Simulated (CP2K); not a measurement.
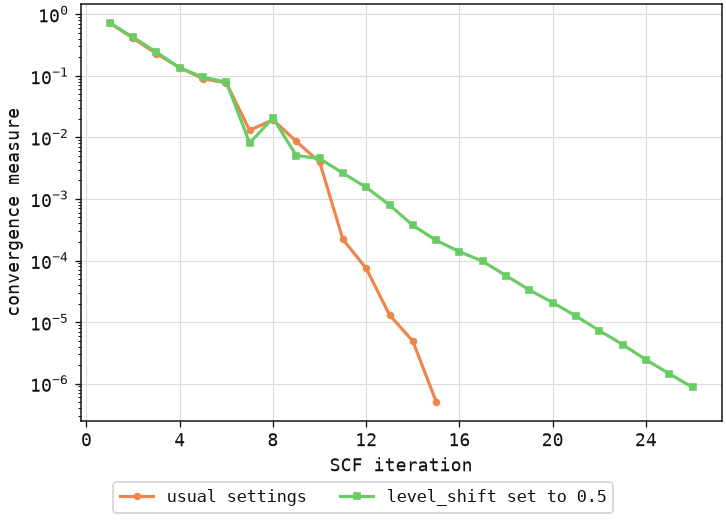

Two SCF runs that differ in one setting.
- system: AlFHI (SMILES [F][AlH][I])
- method: RHF PM6 in CP2K 2026.2

### Which runs converged, and in how many iterations?

“usual settings” converged in 15 iterations. “level_shift set to 0.5” converged in 26 iterations. A level shift pushes the empty orbitals up, which shortens each step: safer, but slower. Both end at the same energy within 1 meV.

Cost: two timed runs behind this (inputs of 4 atoms) took 0.49 s of wall time each, on one thread of Arm Neoverse N1. The hosts were shared, so the times are rough.
